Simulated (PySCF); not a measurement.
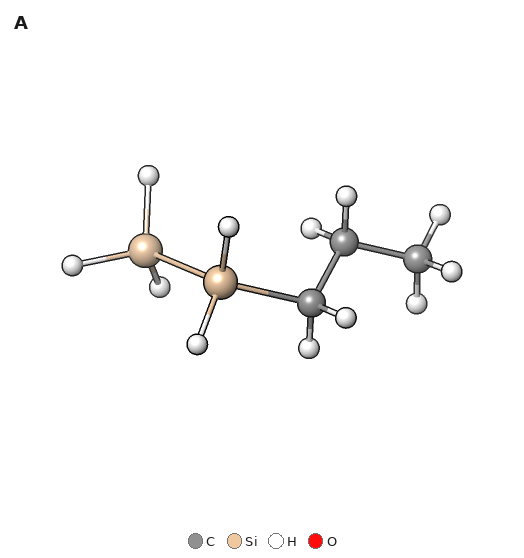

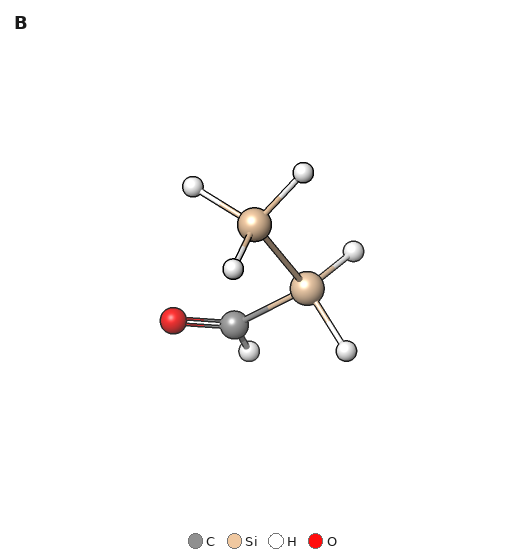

Two related species, optimised with GFN2-xTB; properties computed with PySCF 2.14.0. Both: charge 0, singlet.

**What are A and B?**

A is C3H12Si2 (CCC[SiH2][SiH3]), B is CH6OSi2 (O=C[SiH2][SiH3]).

Compare them. With CAM-B3LYP/def2-SVPD: dipole moment (D), HOMO–LUMO gap (eV), HOMO energy (Kohn–Sham orbital) (eV), lowest vertical singlet excitation (eV), mean static polarisability (bohr³).

```json
{"quantity": "dipole moment (D)", "A": "0.76", "B": "2.22"}
{"quantity": "HOMO–LUMO gap (eV)", "A": "10.44", "B": "8.13"}
{"quantity": "HOMO energy (Kohn–Sham orbital) (eV)", "A": "−9.48", "B": "−8.51"}
{"quantity": "lowest vertical singlet excitation (eV)", "A": "7.23", "B": "3.29"}
{"quantity": "mean static polarisability (bohr³)", "A": "94.9", "B": "72.5"}
```

Each is one conformer, and no frequency run is at hand to confirm it as a minimum.

The geometry is semi-empirical. Around Si such bond lengths and angles can be off by a tenth of an ångström or more and by several degrees, and values that hang on the shape move with them.

Cost: 3 timed runs behind this (inputs of 10 to 17 atoms) took 7.7 to 66 s of wall time each, on one thread (processor not recorded).
